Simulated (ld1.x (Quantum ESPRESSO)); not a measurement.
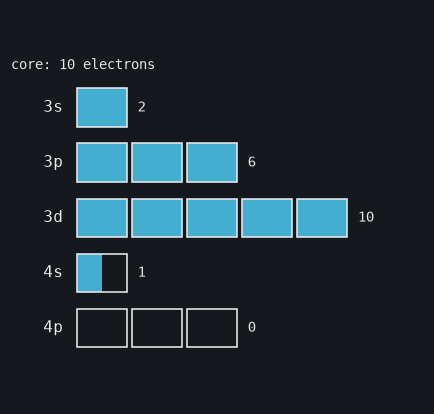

*The valence shells of the reference configuration: a box for each of the 2l + 1 orbitals, shaded by the share of the shell that is filled, with the electron count at the right.*

Pseudopotential generation: Cu (part 1 of 2)

System: copper (Cu, Z = 29), core [Ne], reference valence 3s2 3p6 3d10 4s1 4p0, valence charge 19.
Method: PAW potential, PBE, fully relativistic, made with ld1.x (Quantum ESPRESSO) 7.5.

Input file:
```
 &input
   title='Cu', zed=29., rel=2, dft='PBE', iswitch=3,
   config='[Ar] 3d10 4s1 4p0', rel_dist='average',
   nld=5, rlderiv=1.60, eminld=-10.0, emaxld=5.0, deld=0.04
 /
 &inputp
   pseudotype=3, lpaw=.true., tm=.true., lloc=-1, rcloc=1.00,
   nlcc=.true., new_core_ps=.true., rcore=0.80,
   which_augfun='BESSEL', rmatch_augfun=0.80,
   file_pseudopw='Cu.UPF', file_wfcaegen='ae.wfc', file_wfcncgen='nc.wfc', file_beta='beta', file_chi='chi', file_wfcusgen='us.wfc'
 /
6
3S  1  0   2.00   0.00  1.10  1.45  0.0
4S  2  0   1.00   0.00  1.10  1.45  0.0
3P  2  1   6.00   0.00  1.30  1.40  0.0
4P  3  1   0.00   0.00  1.30  1.40  0.0
3D  3  2  10.00   0.00  0.75  0.85  0.0
3D  3  2   0.00   2.70  0.75  0.85  0.0
 &test
   configts(1)='3s2 3p6 3d10 4s1 4p0'
 /
```

Input of the test run:
```
 &input
   title='Cu', zed=29., rel=2, dft='PBE', iswitch=2,
   config='[Ar] 3d10 4s1 4p0', rel_dist='average'
 /
 &test
   file_pseudo='Cu.UPF', nconf=8,
   configts(1)='3s2 3p6 3d10 4s1 4p0',
   configts(2)='3s2 3p6 3d10 4s0 4p0',
   configts(3)='3s2 3p6 3d9 4s0 4p0',
   configts(4)='3s2 3p6 3d8 4s0 4p0',
   configts(5)='3s2 3p6 3d9 4s1 4p1',
   configts(6)='3s2 3p6 3d9 4s1 4p0',
   configts(7)='3s2 3p6 3d9 4s2 4p0',
   configts(8)='3s2 3p6 3d10 4s0 4p1'
 /
```

Hardware: 1 CPU thread, shared host.

Run as:
```bash
ld1.x < Cu.in > Cu.out
```

The program's output:
```
     Program LD1 v.7.5
     --------------------------- All-electron run ----------------------------

     Cu
     dirac relativistic calculation

     atomic number is 29.00
     dft =PBE   lsd =0 sic =0 latt =0  beta=0.20 tr2=1.0E-14
     Exchange-correlation= PBE
                           (   1   4   3   4   0   0   0)
     mesh =1199 r(mesh) = 100.25372 a.u. xmin = -7.00 dx = 0.01250
     1 Ry =  13.60569312 eV, c = 137.03599908

     n l j   nl                  e(Ry)          e(Ha)          e(eV)
     Spin orbit split results
     1 0 0.5 1S 1( 2.00)      -650.3833      -325.1917     -8848.9156
     2 0 0.5 2S 1( 2.00)       -78.0636       -39.0318     -1062.1091
     2 1 0.5 2P 1( 2.00)       -68.3826       -34.1913      -930.3927
     2 1 1.5 2P 1( 4.00)       -66.8762       -33.4381      -909.8964
     3 0 0.5 3S 1( 2.00)        -8.4283        -4.2141      -114.6725
     3 1 0.5 3P 1( 2.00)        -5.4286        -2.7143       -73.8603
     3 1 1.5 3P 1( 4.00)        -5.2390        -2.6195       -71.2798
     3 2 1.5 3D 1( 4.00)        -0.3824        -0.1912        -5.2022
     3 2 2.5 3D 1( 6.00)        -0.3625        -0.1813        -4.9322
     4 0 0.5 4S 1( 1.00)        -0.3388        -0.1694        -4.6097
     4 1 0.5 4P 1( 0.00)        -0.0530        -0.0265        -0.7210
     4 1 1.5 4P 1( 0.00)        -0.0504        -0.0252        -0.6863
     Averaged results
     1 0     1S 1( 2.00)      -650.3833      -325.1917     -8848.9156
     2 0     2S 1( 2.00)       -78.0636       -39.0318     -1062.1091
     2 1     2P 1( 6.00)       -67.3783       -33.6892      -916.7285
     3 0     3S 1( 2.00)        -8.4283        -4.2141      -114.6725
     3 1     3P 1( 6.00)        -5.3022        -2.6511       -72.1400
     3 2     3D 1(10.00)        -0.3704        -0.1852        -5.0402
     4 0     4S 1( 1.00)        -0.3388        -0.1694        -4.6097
     4 1     4P 1( 0.00)        -0.0513        -0.0256        -0.6979

     final scf error:  5.6E-15 reached in  41 iterations

     Etot =   -3309.806908 Ry,   -1654.903454 Ha,  -45032.217090 eV

     Ekin =    3367.178104 Ry,    1683.589052 Ha,   45812.791976 eV
     Encl =   -7978.191599 Ry,   -3989.095799 Ha, -108548.826567 eV
     Eh   =    1436.386925 Ry,     718.193463 Ha,   19543.039713 eV
     Exc  =    -135.180339 Ry,     -67.590170 Ha,   -1839.222211 eV

     normalization and overlap integrals

     s(1S/1S) =  1.000000  <r> =   0.0521  <r2> =    0.0037  r(max) =   0.0341
     s(2S/2S) =  1.000000  <r> =   0.2350  <r2> =    0.0652  r(max) =   0.1960
     s(2P/2P) =  1.000000  <r> =   0.2041  <r2> =    0.0512  r(max) =   0.1565
     s(2P/2P) =  1.000000  <r> =   0.2074  <r2> =    0.0528  r(max) =   0.1585
     s(3S/3S) =  1.000000  <r> =   0.7118  <r2> =    0.5863  r(max) =   0.6112
     s(3P/3P) =  1.000000  <r> =   0.7421  <r2> =    0.6523  r(max) =   0.6112
     s(3P/3P) =  1.000000  <r> =   0.7530  <r2> =    0.6715  r(max) =   0.6189
     s(3D/3D) =  1.000000  <r> =   1.0397  <r2> =    1.5488  r(max) =   0.6036
     s(3D/3D) =  1.000000  <r> =   1.0528  <r2> =    1.5951  r(max) =   0.6036
     s(4S/4S) =  1.000000  <r> =   2.9363  <r2> =   10.2164  r(max) =   2.2710
     s(4P/4P) =  1.000000  <r> =   5.1181  <r2> =   32.6442  r(max) =   3.6064
     s(4P/4P) =  1.000000  <r> =   5.2119  <r2> =   33.8482  r(max) =   3.6977

     ------------------------ End of All-electron run ------------------------

     --------------------- Generating PAW atomic setup --------------------

      Generating local potential from pseudized AE potential:
      Matching radius rcloc =   1.0000

      Local pseudo, rcloc= 1.008 Estimated cut-off energy=    24.67 Ry

      Computing core charge for nlcc:

       r > 0.80 : true rho core
      Core charge pseudized with two Bessel functions
      Integrated core pseudo-charge :   0.14

     Fully relativistic calculation: |psi|^2

     Wfc 3S LC norm =  0.99954478 SC norm =  0.00045496 missing  0.00000026
     Speed at rcutus      0.651 a.u.,  v/c =  0.004749,  (v/c)^2 = -0.00002255

     Wfc 4S LC norm =  0.99997028 SC norm =  0.00002630 missing  0.00000342
     Speed at rcutus      0.657 a.u.,  v/c =  0.004795,  (v/c)^2 =  0.00002299

     Wfc 3P LC norm =  0.99959276 SC norm =  0.00040703 missing  0.00000021
     Speed at rcutus      0.639 a.u.,  v/c =  0.004663,  (v/c)^2 = -0.00002175

     Wfc 3P LC norm =  0.99960202 SC norm =  0.00039719 missing  0.00000079
     Speed at rcutus      0.637 a.u.,  v/c =  0.004650,  (v/c)^2 = -0.00002162

     Wfc 4P LC norm =  0.99999065 SC norm =  0.00000780 missing  0.00000154
     Speed at rcutus      0.272 a.u.,  v/c =  0.001985,  (v/c)^2 =  0.00000394

     Wfc 4P LC norm =  0.99999101 SC norm =  0.00000578 missing  0.00000320
     Speed at rcutus      0.256 a.u.,  v/c =  0.001870,  (v/c)^2 =  0.00000350

     Wfc 3D LC norm =  0.99975171 SC norm =  0.00024825 missing  0.00000004
     Speed at rcutus      2.704 a.u.,  v/c =  0.019733,  (v/c)^2 =  0.00038938

     Wfc 3D LC norm =  0.99975514 SC norm =  0.00023878 missing  0.00000608
     Speed at rcutus      2.700 a.u.,  v/c =  0.019706,  (v/c)^2 =  0.00038834
      Wfc-us  3S rcutus= 1.466  Estimated cut-off energy=    26.38 Ry
      Wfc-us  4S rcutus= 1.466  Estimated cut-off energy=    54.38 Ry
      Wfc-us  3P rcutus= 1.395  Estimated cut-off energy=    44.09 Ry
      Wfc-us  3P rcutus= 1.395  Estimated cut-off energy=    43.98 Ry
      Wfc-us  4P rcutus= 1.395  Estimated cut-off energy=    83.43 Ry
      Wfc-us  4P rcutus= 1.395  Estimated cut-off energy=    83.16 Ry
      Wfc-us  3D rcutus= 0.846  Estimated cut-off energy=   158.11 Ry
      Wfc-us  3D rcutus= 0.846  Estimated cut-off energy=   158.05 Ry
      Wfc-us  3D rcutus= 0.846  Estimated cut-off energy=   172.06 Ry
      Wfc-us  3D rcutus= 0.846  Estimated cut-off energy=   171.72 Ry

     Required augmentation: BESSEL   radius:    0.800000
     Suggested rho cutoff for augmentation: 153.33 Ry

     Estimated PAW energy = -486.697072 Ryd

     The PAW screened D coefficients
     0.85048     5.23516     0.00000     0.00000     0.00000     0.00000
     0.00000     0.00000     0.00000     0.00000
     5.23516     3.57183     0.00000     0.00000     0.00000     0.00000
     0.00000     0.00000     0.00000     0.00000
     0.00000     0.00000    -3.33578     0.00000     0.40914     0.00000
     0.00000     0.00000     0.00000     0.00000
     0.00000     0.00000     0.00000    -3.07600     0.00000     0.39137
     0.00000     0.00000     0.00000     0.00000
     0.00000     0.00000     0.40914     0.00000    -0.00510     0.00000
     0.00000     0.00000     0.00000     0.00000
     0.00000     0.00000     0.00000     0.39137     0.00000     0.00218
     0.00000     0.00000     0.00000     0.00000
     0.00000     0.00000     0.00000     0.00000     0.00000     0.00000
    -3.37940     0.00000    -2.47907     0.00000
     0.00000     0.00000     0.00000     0.00000     0.00000     0.00000
     0.00000    -3.32060     0.00000    -2.45241
     0.00000     0.00000     0.00000     0.00000     0.00000     0.00000
    -2.47907     0.00000    -1.78654     0.00000
     0.00000     0.00000     0.00000     0.00000     0.00000     0.00000
     0.00000    -2.45241     0.00000    -1.77982

     The PAW descreened D coefficients (US)
    10.16714    -1.97229     0.00000     0.00000     0.00000     0.00000
     0.00000     0.00000     0.00000     0.00000
    -1.97229    -2.95666     0.00000     0.00000     0.00000     0.00000
     0.00000     0.00000     0.00000     0.00000
     0.00000     0.00000    11.77686     0.00000    -1.42938     0.00000
     0.00000     0.00000     0.00000     0.00000
     0.00000     0.00000     0.00000    11.43713     0.00000    -1.30207
     0.00000     0.00000     0.00000     0.00000
     0.00000     0.00000    -1.42938     0.00000    -1.31598     0.00000
     0.00000     0.00000     0.00000     0.00000
     0.00000     0.00000     0.00000    -1.30207     0.00000    -1.16274
     0.00000     0.00000     0.00000     0.00000
     0.00000     0.00000     0.00000     0.00000     0.00000     0.00000
     0.16680     0.00000     0.46655     0.00000
     0.00000     0.00000     0.00000     0.00000     0.00000     0.00000
     0.00000     0.14767     0.00000     0.44562
     0.00000     0.00000     0.00000     0.00000     0.00000     0.00000
     0.46655     0.00000     0.65882     0.00000
     0.00000     0.00000     0.00000     0.00000     0.00000     0.00000
     0.00000     0.44562     0.00000     0.63750

     ------------------- End of pseudopotential generation -------------------

     --------------------------- All-electron run ----------------------------

     Cu
     dirac relativistic calculation

     atomic number is 29.00
     dft = SLA  PW   PBX  PBC   lsd =0 sic =0 latt =0  beta=0.20 tr2=1.0E-14
     Exchange-correlation=  SLA  PW   PBX  PBC
                           (   1   4   3   4   0   0   0)
     mesh =1199 r(mesh) = 100.25372 a.u. xmin = -7.00 dx = 0.01250
     1 Ry =  13.60569312 eV, c = 137.03599908

     n l j   nl                  e(Ry)          e(Ha)          e(eV)
     Spin orbit split results
     1 0 0.5 1S 1( 2.00)      -650.3833      -325.1917     -8848.9156
     2 0 0.5 2S 1( 2.00)       -78.0636       -39.0318     -1062.1091
     2 1 0.5 2P 1( 2.00)       -68.3826       -34.1913      -930.3927
     2 1 1.5 2P 1( 4.00)       -66.8762       -33.4381      -909.8964
     3 0 0.5 3S 1( 2.00)        -8.4283        -4.2141      -114.6725
     3 1 0.5 3P 1( 2.00)        -5.4286        -2.7143       -73.8603
     3 1 1.5 3P 1( 4.00)        -5.2390        -2.6195       -71.2798
     3 2 1.5 3D 1( 4.00)        -0.3824        -0.1912        -5.2022
     3 2 2.5 3D 1( 6.00)        -0.3625        -0.1813        -4.9322
     4 0 0.5 4S 1( 1.00)        -0.3388        -0.1694        -4.6097
     4 1 0.5 4P 1( 0.00)        -0.0530        -0.0265        -0.7210
     4 1 1.5 4P 1( 0.00)        -0.0504        -0.0252        -0.6863
     Averaged results
     1 0     1S 1( 2.00)      -650.3833      -325.1917     -8848.9156
     2 0     2S 1( 2.00)       -78.0636       -39.0318     -1062.1091
     2 1     2P 1( 6.00)       -67.3783       -33.6892      -916.7285
     3 0     3S 1( 2.00)        -8.4283        -4.2141      -114.6725
     3 1     3P 1( 6.00)        -5.3022        -2.6511       -72.1400
     3 2     3D 1(10.00)        -0.3704        -0.1852        -5.0402
     4 0     4S 1( 1.00)        -0.3388        -0.1694        -4.6097
     4 1     4P 1( 0.00)        -0.0513        -0.0256        -0.6979

     final scf error:  5.6E-15 reached in  41 iterations

     Etot =   -3309.806908 Ry,   -1654.903454 Ha,  -45032.217090 eV

     Ekin =    3367.178104 Ry,    1683.589052 Ha,   45812.791976 eV
     Encl =   -7978.191599 Ry,   -3989.095799 Ha, -108548.826567 eV
     Eh   =    1436.386925 Ry,     718.193463 Ha,   19543.039713 eV
     Exc  =    -135.180339 Ry,     -67.590170 Ha,   -1839.222211 eV

     normalization and overlap integrals

     s(1S/1S) =  1.000000  <r> =   0.0521  <r2> =    0.0037  r(max) =   0.0341
     s(2S/2S) =  1.000000  <r> =   0.2350  <r2> =    0.0652  r(max) =   0.1960
     s(2P/2P) =  1.000000  <r> =   0.2041  <r2> =    0.0512  r(max) =   0.1565
     s(2P/2P) =  1.000000  <r> =   0.2074  <r2> =    0.0528  r(max) =   0.1585
     s(3S/3S) =  1.000000  <r> =   0.7118  <r2> =    0.5863  r(max) =   0.6112
     s(3P/3P) =  1.000000  <r> =   0.7421  <r2> =    0.6523  r(max) =   0.6112
     s(3P/3P) =  1.000000  <r> =   0.7530  <r2> =    0.6715  r(max) =   0.6189
     s(3D/3D) =  1.000000  <r> =   1.0397  <r2> =    1.5488  r(max) =   0.6036
     s(3D/3D) =  1.000000  <r> =   1.0528  <r2> =    1.5951  r(max) =   0.6036
     s(4S/4S) =  1.000000  <r> =   2.9363  <r2> =   10.2164  r(max) =   2.2710
     s(4P/4P) =  1.000000  <r> =   5.1181  <r2> =   32.6442  r(max) =   3.6064
     s(4P/4P) =  1.000000  <r> =   5.2119  <r2> =   33.8482  r(max) =   3.6977

     ------------------------ End of All-electron run ------------------------

     Computing logarithmic derivative in   1.59038
     Computing logarithmic derivative in   1.59038
     Computing the partial wave expansion
     R is outside the sphere for l=    0 j= 0.50
     R is outside the sphere for l=    0 j= 0.50
     R is outside the sphere for l=    1 j= 0.50
     R is outside the sphere for l=    1 j= 0.50
     R is outside the sphere for l=    1 j= 1.50
     R is outside the sphere for l=    1 j= 1.50
     R is outside the sphere for l=    2 j= 1.50
     R is outside the sphere for l=    2 j= 1.50
     R is outside the sphere for l=    2 j= 2.50
     R is outside the sphere for l=    2 j= 2.50

     ---------------------- Testing the pseudopotential ----------------------

     Cu
     dirac relativistic calculation

     atomic number is 29.00   valence charge is 19.00
     dft = SLA  PW   PBX  PBC   lsd =0 sic =0 latt =0  beta=0.20 tr2=1.0E-14
     mesh =1199 r(mesh) = 100.25372 xmin = -7.00 dx = 0.01250

     n l  j  nl             e AE (Ry)       e PS (Ry)    De AE-PS (Ry)
     1 0 0.5 3S   1( 2.00)       -8.42828       -8.42827       -0.00001
     2 1 0.5 3P   1( 2.00)       -5.42864       -5.42862       -0.00002
     2 1 1.5 3P   1( 4.00)       -5.23897       -5.23896       -0.00001
     3 2 1.5 3D   1( 4.00)       -0.38235       -0.38231       -0.00004
     3 2 2.5 3D   1( 6.00)       -0.36251       -0.36255        0.00004
     2 0 0.5 4S   1( 1.00)       -0.33881       -0.33881        0.00001
     3 1 0.5 4P   1( 0.00)       -0.05300       -0.05299       -0.00000
     3 1 1.5 4P   1( 0.00)       -0.05044       -0.05044        0.00000

     eps = 8.7E-15  iter =  7

     Etot =   -3309.806908 Ry,   -1654.903454 Ha,  -45032.217090 eV
     Etotps =  -486.696955 Ry,    -243.348478 Ha,   -6621.849416 eV

     Ekin =     439.718490 Ry,     219.859245 Ha,    5982.674837 eV
     Encl =   -1144.510107 Ry,    -572.255054 Ha,  -15571.853297 eV
     Ehrt =     353.275082 Ry,     176.637541 Ha,    4806.552348 eV
     Ecxc =    -135.180420 Ry,     -67.590210 Ha,   -1839.223305 eV
     (Ecc =      -0.154152 Ry,      -0.077076 Ha,      -2.097345 eV)

     ---------------------- End of pseudopotential test ----------------------
```

Output of the test run (extracts):
```
     ---------------------- Testing the pseudopotential ----------------------

     Cu
     dirac relativistic calculation

     atomic number is 29.00   valence charge is 19.00
     dft =SLA  PW   PBX  PBC   lsd =0 sic =0 latt =0  beta=0.20 tr2=1.0E-14
     mesh =1199 r(mesh) = 100.25372 xmin = -7.00 dx = 0.01250

     n l  j  nl             e AE (Ry)       e PS (Ry)    De AE-PS (Ry)
     1 0 0.5 3S   1( 2.00)       -8.42828       -8.42827       -0.00001
     2 1 0.5 3P   1( 2.00)       -5.42864       -5.42862       -0.00002
     2 1 1.5 3P   1( 4.00)       -5.23897       -5.23896       -0.00001
     3 2 1.5 3D   1( 4.00)       -0.38235       -0.38231       -0.00004
     3 2 2.5 3D   1( 6.00)       -0.36251       -0.36255        0.00004
     2 0 0.5 4S   1( 1.00)       -0.33881       -0.33881        0.00001
     3 1 0.5 4P   1( 0.00)       -0.05300       -0.05299       -0.00000
     3 1 1.5 4P   1( 0.00)       -0.05044       -0.05044        0.00000

     eps = 8.7E-15  iter =  7

     Etot =   -3309.806908 Ry,   -1654.903454 Ha,  -45032.217090 eV
     Etotps =  -486.696955 Ry,    -243.348478 Ha,   -6621.849416 eV

     Ekin =     439.718490 Ry,     219.859245 Ha,    5982.674837 eV
     Encl =   -1144.510107 Ry,    -572.255054 Ha,  -15571.853297 eV
     Ehrt =     353.275082 Ry,     176.637541 Ha,    4806.552348 eV
     Ecxc =    -135.180420 Ry,     -67.590210 Ha,   -1839.223305 eV
     (Ecc =      -0.154152 Ry,      -0.077076 Ha,      -2.097345 eV)

     ---------------------- End of pseudopotential test ----------------------

     ---------------------- Testing the pseudopotential ----------------------

     Cu
     dirac relativistic calculation

     atomic number is 29.00   valence charge is 19.00
     dft =SLA  PW   PBX  PBC   lsd =0 sic =0 latt =0  beta=0.20 tr2=1.0E-14
     mesh =1199 r(mesh) = 100.25372 xmin = -7.00 dx = 0.01250

     n l  j  nl             e AE (Ry)       e PS (Ry)    De AE-PS (Ry)
     1 0 0.5 3S   1( 2.00)       -9.06162       -9.06187        0.00025
     2 1 0.5 3P   1( 2.00)       -6.06391       -6.06419        0.00029
     2 1 1.5 3P   1( 4.00)       -5.87488       -5.87518        0.00030
     3 2 1.5 3D   1( 4.00)       -1.01595       -1.01568       -0.00027
     3 2 2.5 3D   1( 6.00)       -0.99589       -0.99571       -0.00018
     2 0 0.5 4S   1( 0.00)       -0.87403       -0.87411        0.00008
     3 1 0.5 4P   1( 0.00)       -0.48588       -0.48759        0.00172
     3 1 1.5 4P   1( 0.00)       -0.47925       -0.48021        0.00096

     eps = 1.2E-15  iter = 17

     Etot =   -3309.207997 Ry,   -1654.603998 Ha,  -45024.068481 eV
     Etotps =  -486.097984 Ry,    -243.048992 Ha,   -6613.699999 eV
     dEtot_ae =       0.598912 Ry
     dEtot_ps =       0.598971 Ry,   Delta E=      -0.000059 Ry

     Ekin =     439.270458 Ry,     219.635229 Ha,    5976.579046 eV
     Encl =   -1132.001286 Ry,    -566.000643 Ha,  -15401.662109 eV
     Ehrt =     341.511875 Ry,     170.755938 Ha,    4646.505770 eV
     Ecxc =    -134.879031 Ry,     -67.439516 Ha,   -1835.122706 eV
     (Ecc =      -0.154152 Ry,      -0.077076 Ha,      -2.097345 eV)

     ---------------------- End of pseudopotential test ----------------------

     ---------------------- Testing the pseudopotential ----------------------

     Cu
     dirac relativistic calculation

     atomic number is 29.00   valence charge is 19.00
     dft =SLA  PW   PBX  PBC   lsd =0 sic =0 latt =0  beta=0.20 tr2=1.0E-14
     mesh =1199 r(mesh) = 100.25372 xmin = -7.00 dx = 0.01250

     n l  j  nl             e AE (Ry)       e PS (Ry)    De AE-PS (Ry)
     1 0 0.5 3S   1( 2.00)      -10.30828      -10.30884        0.00056
     2 1 0.5 3P   1( 2.00)       -7.30182       -7.30186        0.00004
     2 1 1.5 3P   1( 4.00)       -7.11059       -7.11059       -0.00000
     3 2 1.5 3D   1( 3.60)       -2.19072       -2.19338        0.00265
     3 2 2.5 3D   1( 5.40)       -2.16867       -2.17136        0.00269
     2 0 0.5 4S   1( 0.00)       -1.64228       -1.64260        0.00032
     3 1 0.5 4P   1( 0.00)       -1.13644       -1.19724        0.06080  !
     3 1 1.5 4P   1( 0.00)       -1.12402       -1.16198        0.03796  !

     eps = 6.2E-15  iter = 14

     Etot =   -3307.640043 Ry,   -1653.820021 Ha,  -45002.735383 eV
     Etotps =  -484.529275 Ry,    -242.264638 Ha,   -6592.356628 eV
     dEtot_ae =       2.166865 Ry
     dEtot_ps =       2.167680 Ry,   Delta E=      -0.000814 Ry

     Ekin =     436.649944 Ry,     218.324972 Ha,    5940.925134 eV
     Encl =   -1107.472079 Ry,    -553.736039 Ha,  -15067.925243 eV
     Ehrt =     320.123423 Ry,     160.061711 Ha,    4355.501051 eV
     Ecxc =    -133.830563 Ry,     -66.915281 Ha,   -1820.857570 eV
     (Ecc =      -0.154152 Ry,      -0.077076 Ha,      -2.097345 eV)

     ---------------------- End of pseudopotential test ----------------------
```

(Continued in part 2.) Outcome of the run: generated.

Run time: the run behind this needed 2.3 s of wall time on one thread (processor not recorded).
